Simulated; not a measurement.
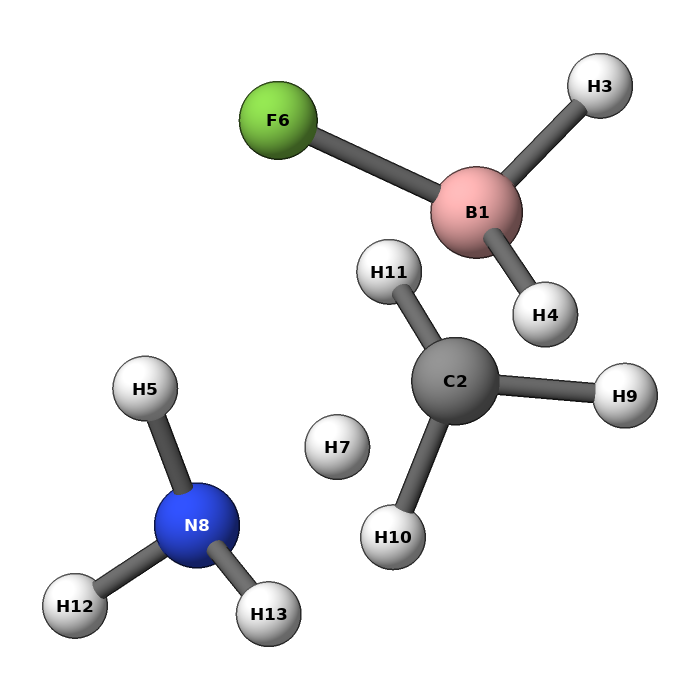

The questions are on Mulliken charges. The computed structure is the end point of a PBE0-D4/def2-TZVP saddle-point search. Method: RKS PBE0-D4/def2-TZVP.

List the Mulliken charges.

```csv
atom,value (e)
B1,−0.02
C2,−0.51
H3,−0.05
H4,−0.07
H5,0.31
F6,−0.37
H7,0.33
N8,−0.59
H9,0.16
H10,0.11
H11,0.15
H12,0.27
H13,0.28
```

Mulliken values depend strongly on the basis set and can even reverse the polarity of a bond.

The PBE0-D4/def2-TZVP vibrational analysis behind this (13 atoms in its input) took 93 s on 4 threads of Arm Neoverse V2. The host was shared with other jobs. The program was a development build.
